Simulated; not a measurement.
# Screened interactions in TaO2 (1T sheet), part 2 of 2

Wanted: the parameters of a Hubbard-Kanamori model for TaO2 (1T sheet).

Non-magnetic PBE, then constrained RPA, plane waves, PAW.

So far. Step 3 (Constrained RPA: Ta t2g, bands v1 to c2, 6×6×1 mesh …): On the Ta t2g shell, screening brings the on-site interaction from 11.1 eV down to U = 4.34 eV.

## (4) Constrained RPA: Ta t2g + anion p, bands v7 to c2, 6×6×1 mesh, medium accuracy

Level of this step: constrained RPA on PBE, plane waves, PAW.

File input.yaml:

```yaml
crystal:
  lattice:
    - [0.0, 2.14945937, 2.14945937]
    - [2.14945937, -2.14945937, 0.0]
    - [16.6235821, 16.6235821, -16.6235821]
  atoms:
    - { symbol: Ta, position: [0.0, 0.0, 0.3211981356] }
    - { symbol: O, position: [0.3333333333, 0.6666666667, 0.3602235766] }
    - { symbol: O, position: [0.6666666667, 0.3333333333, 0.2821726945] }
  periodic: [true, true, false]
kpoints:
  mp_grid: { grid: [12, 12, 1] }
hamiltonian:
  xc: pbe
scf:
  occupations: { method: gaussian, width: 0.08 }
  n_extra_bands: 19
  max_iter: 150
  lower_state_search: "off"
output:
  crpa:
    kmesh: [6, 6, 1]
    target_bands: [v7, c2]
    projections:
      - { species: Ta, l: d, shell: 5, orbitals: [dxz, dyz, dxy] }
      - { species: O, l: p, shell: 2 }
  local_orbitals:
    kmesh: [12, 12, 1]
    orbitals:
      - { species: Ta, l: d, shell: 5, orbitals: [dxz, dyz, dxy] }
      - { species: O, l: p, shell: 2 }
    window: { bands: [v7, c2] }
    seedname: lo
```

The run is started by

```console
> dft run input.yaml --threads 4 --pin off --max-ram 14745MiB --backend cpu --events-out ev --progress --plain --runs-dir out
```

Numbers of over 12 decimals in the logs are rounded to 6 here.

The program printed:

```text
[...]
Crystal: 3 atoms, lattice volume = 230.412 Å³
Basis set: ecut = 420 eV, 4465 PW (Γ)
Bands: 32, of which v1, the nominal top of the filled ones, is band 13 counted from 1 (12 counted from 0)
Symmetry: 12 space group operations
[...]
k-points: 19 of 144
[...]
SCF iter   1: F=—  HF=-11069.083233 eV  |F-HF|=—  |Δ(HF+E_count)|=         —  Δρ=2.90e-3  dr2=1.42e-2  ethr=1.77e-3  ⟨swp⟩=11.6  Hψ=4651  notcnv=0  defer=141
[...]
SCF iter   6: F=-11069.083852 eV  HF=-11069.083851 eV  |F-HF|=2.07e-7  |Δ(HF+E_count)|=   2.76e-6  Δρ=5.87e-6  dr2=7.31e-8  ethr=4.00e-10  ⟨swp⟩=22.3  Hψ=6971  notcnv=0
SCF 1 converged in 6 iterations: F = -11069.083852 eV  dr2 = 7.31e-8
[...]
cRPA screening: q 1/36
cRPA screening: q 2/36
cRPA screening: q 6/36 (q-point 3)
cRPA screening: q 10/36 (q-point 4)
cRPA screening: q 12/36 (q-point 8)
cRPA screening: q 14/36 (q-point 9)
cRPA screening: q 18/36 (q-point 10)
cRPA screening: q 22/36 (q-point 11)
cRPA screening: q 26/36 (q-point 12)
cRPA screening: q 28/36 (q-point 15)
cRPA screening: q 30/36 (q-point 16)
cRPA screening: q 34/36 (q-point 17)
cRPA screening: q 36/36 (q-point 22)
SCF converged after 6 iterations
Free energy (F): -11069.083852 eV
[...]
Internal energy: -11069.074752 eV  (E = F + TS)
E sigma→0 (E₀):  -11069.079302 eV
Entropy (-TS):   -0.009100 eV (-3.033 meV/atom)
Fermi energy:    -5.077621 eV
[...]
--- Band table (eV; the first three rows and the last of 19) ---
  k-point 0: bands = [... 9 lower, -9.6400, -9.1452, -9.1452, -4.9365, -4.9365, -3.4612, -2.3389, -0.4676, ... 15 higher]
  k-point 1: bands = [... 9 lower, -9.5643, -9.4553, -9.2784, -4.9778, -4.7389, -3.4401, -2.0376, -0.6608, ... 15 higher]
  k-point 2: bands = [... 9 lower, -10.3936, -9.5658, -9.2102, -5.1275, -4.2488, -3.3817, -1.4194, -0.7691, ... 15 higher]
  k-point 18: bands = [... 9 lower, -10.5025, -10.5025, -9.8775, -4.1353, -3.6264, -3.6264, 0.6080, 0.6080, ... 15 higher]
  the weakly bound empty levels are not read free of the cell's end (no_gap_told)
[...]
χ-basis size per q: N_G = 793..846
[...]
Each shell's averages of U are screened by what lies outside the whole window alone: parameters of one model of all the shells.
    Site 0, 5D, 3 of 5 d orbitals (Wannier functions 1, 2, 3; wannier90's mr 2, 3, 5):
      screened: U = 6.6603 eV, U' = 5.8022 eV, J = 0.4367 eV
      screened, to within: U = 2.0e-2 eV, U' = 2.0e-2 eV, J = 7.6e-4 eV
      bare: V = 12.9724 eV, V' = 11.8723 eV, J = 0.5718 eV
    Site 1, 2P, 3 of 3 p orbitals (Wannier functions 4, 5, 6; wannier90's mr 1, 2, 3):
      screened: U = 8.5572 eV, U' = 7.0943 eV, J = 0.7016 eV
      screened, to within: U = 4.0e-2 eV, U' = 4.0e-2 eV, J = 1.2e-3 eV
      bare: V = 18.6846 eV, V' = 16.7868 eV, J = 0.9214 eV
    Site 2, 2P, 3 of 3 p orbitals (Wannier functions 7, 8, 9; wannier90's mr 1, 2, 3):
      screened: U = 8.5572 eV, U' = 7.0943 eV, J = 0.7016 eV
      screened, to within: U = 4.0e-2 eV, U' = 4.0e-2 eV, J = 1.2e-3 eV
      bare: V = 18.6846 eV, V' = 16.7868 eV, J = 0.9214 eV
[...]
```

Run time: 3.4 min. Hardware: 4 threads of Arm Neoverse V1, shared host; peak memory 1.5 GiB; 13 min of CPU time.

Numbers from this step:

```
U                                                 : 6.660 eV
U prime (inter-orbital)                           : 5.802 eV
J                                                 : 0.4367 eV
bare V                                            : 12.97 eV
bare J                                            : 0.5718 eV
stated bound on U                                 : 0.01908 eV
U over bare V                                     : 0.5134
electrons in the window                           : 13.00
head of the constrained inverse dielectric matrix : 0.8235
least eigenvalue of the projection's overlap      : 0.6472
target functions                                  : 9
bands in the sums                                 : 30
r.m.s. miss of the model bands                    : 1.51e-4 eV
width of the target bands                         : 11.36 eV
weight of the projected orbitals in the window    : 0.9568
```

On the Ta t2g shell, screening brings the on-site interaction from 13.0 eV down to U = 6.66 eV.

Kanamori averages over each shell's functions. Crpa shells, by row:

| site | element | shell | orbitals | U (eV) | U' (eV) | J (eV) | bare V (eV) | bare V' (eV) | bare J (eV) | bound on U (eV) |
| --- | --- | --- | --- | --- | --- | --- | --- | --- | --- | --- |
| 1 | Ta | 5D | 3 | 6.66 | 5.802 | 0.4367 | 12.97 | 11.87 | 0.5718 | 0.01908 |
| 2 | O | 2P | 3 | 8.557 | 7.094 | 0.7016 | 18.68 | 16.79 | 0.9214 | 0.0399 |
| 3 | O | 2P | 3 | 8.557 | 7.094 | 0.7016 | 18.68 | 16.79 | 0.9214 | 0.0399 |

Projected local orbitals of the target window. The electronic bands at the labelled points (eV, zero at the Fermi level; # counts the bands kept):

| point | #3 | #4 | #5 | #6 | #7 | #8 | #9 |
| --- | --- | --- | --- | --- | --- | --- | --- |
| Γ | -7.25 | -4.56 | -4.07 | -4.07 | 0.14 | 0.14 | 1.62 |
| M | -5.95 | -5.91 | -4.63 | -4.52 | -0.72 | 2.47 | 2.73 |
| K | -6.81 | -5.42 | -5.42 | -4.80 | 0.94 | 1.45 | 1.45 |
| Γ | -7.25 | -4.56 | -4.07 | -4.07 | 0.14 | 0.14 | 1.62 |

The same for Kohn-Sham, solved directly:

| point | #3 | #4 | #5 | #6 | #7 | #8 | #9 |
| --- | --- | --- | --- | --- | --- | --- | --- |
| Γ | -7.25 | -4.56 | -4.07 | -4.07 | 0.14 | 0.14 | 1.62 |
| M | -5.95 | -5.91 | -4.63 | -4.52 | -0.72 | 2.47 | 2.73 |
| K | -6.81 | -5.42 | -5.42 | -4.80 | 0.94 | 1.45 | 1.45 |
| Γ | -7.25 | -4.56 | -4.07 | -4.07 | 0.14 | 0.14 | 1.62 |

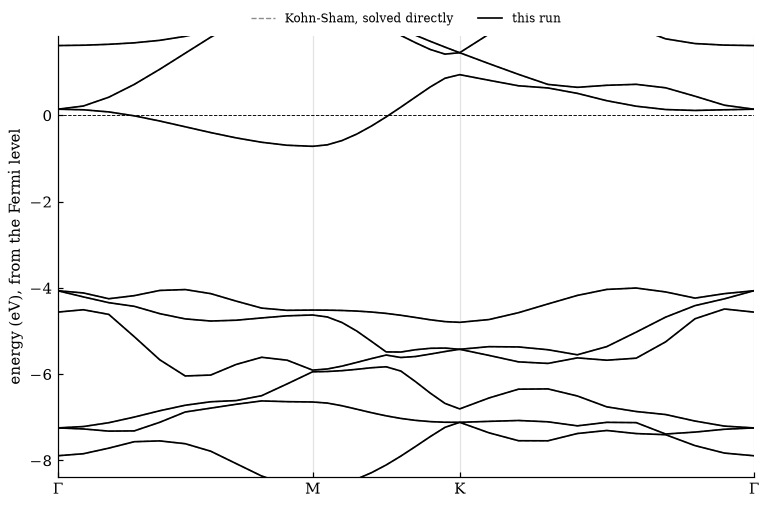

Electronic bands along the path; dashed: Kohn-Sham, solved directly.

Onsite levels, by row:

| orbital | level less Fermi level (eV) |
| --- | --- |
| Ta1 dxz | -0.4561 |
| Ta1 dyz | -0.4561 |
| Ta1 dxy | -0.4561 |
| O2 pz | -5.213 |
| O2 px | -5.213 |
| O2 py | -5.213 |
| O3 pz | -5.213 |
| O3 px | -5.213 |
| O3 py | -5.213 |

Largest distinct elements between sites. Hoppings, by row:

| from | to | cell | distance (Å) | t (eV) |
| --- | --- | --- | --- | --- |
| O2 py | Ta1 dyz | 1 1 0 | 2.084 | 1.507 |
| Ta1 dyz | Ta1 dyz | -1 0 0 | 3.04 | -0.9322 |
| O3 py | O2 py | 1 -1 0 | 4.168 | 0.8318 |
| Ta1 dyz | Ta1 dxy | 1 1 0 | 3.04 | 0.3599 |
| Ta1 dxz | Ta1 dxz | -1 0 0 | 3.04 | 0.3075 |
| O2 py | Ta1 dxy | 0 1 0 | 2.084 | -0.2413 |
| O3 py | O2 py | -1 -1 0 | 4.168 | -0.1832 |
| O2 pz | O3 pz | 0 1 0 | 2.851 | 0.1341 |
| O3 py | Ta1 dxy | 1 2 0 | 4.777 | -0.1318 |
| O2 pz | O3 px | 0 0 0 | 2.851 | 0.1232 |
| O2 pz | O3 py | -1 1 0 | 4.168 | 0.1131 |
| Ta1 dxy | Ta1 dxy | 0 -2 0 | 6.08 | 0.0852 |

## (5) The windows together

Times are wall times on 4 threads of Arm Neoverse V1, shared host, good to a factor of about two.

| target | bands | functions | width (eV) | bare V (eV) | U (eV) | U′ (eV) | J (eV) | U/V | time |
| --- | --- | --- | --- | --- | --- | --- | --- | --- | --- |
| Ta t2g | v1–c2 | 3 | 3.45 | 11.08 | 4.34 | 3.72 | 0.30 | 0.39 | 51 s |
| Ta t2g + anion p | v7–c2 | 9 | 11.36 | 12.97 | 6.66 | 5.80 | 0.44 | 0.51 | 3.4 min |

## (6) What came out

```yaml
ta_t2g: U 4.34 eV, U′ 3.72 eV, J 0.30 eV, bare V 11.1 eV
ta_t2g_anion_p: U 6.66 eV, U′ 5.80 eV, J 0.44 eV, bare V 13.0 eV
method: constrained RPA on non-magnetic PBE, 6×6×1 mesh, static; search for lower states off
```

What this shows: For Ta t2g, screening cuts the on-site interaction from 11.08 eV to 4.34 eV (39 %), while J goes only from 0.42 eV to 0.30 eV: the monopole is screened far more than the multipoles. U − 2J differs from U′ by +0.01 eV, so the Kanamori relation holds well. U is 1.3 times the width of the target bands. With the window Ta t2g + anion p U becomes 6.66 eV and the bare V 12.97 eV, so U/V goes from 0.39 to 0.51. The parent state is non-magnetic and the interaction static (zero frequency); U depends on the window and the orbitals, so it belongs to this model alone. The bands cross the Fermi level under this constraint, which need not be the crystal's state: magnetic order, correlation or a lattice distortion may open a gap. Spin-orbit coupling, which is strong for atoms this heavy, is left out. A window that holds the anion p bands defines a model with explicit ligands; its U belongs to that model and is not the U of DFT+U.

[Paths, hosts, dates, memory and timing lines, banners, echoed tables and standing remarks are left out of the program output.]

[Logs are printed without paths, hosts, clocks, repeated set-up lines and the standing remarks that a program may print on its own settings, such as how far it seeks lower states.]

[Runs of the session that timed out or met a known fault of the program may be left out.]

[Hosts, paths, dates, database ids (printed as entryN), source tags and the programs' standing remarks are cut or masked in the printed files.]
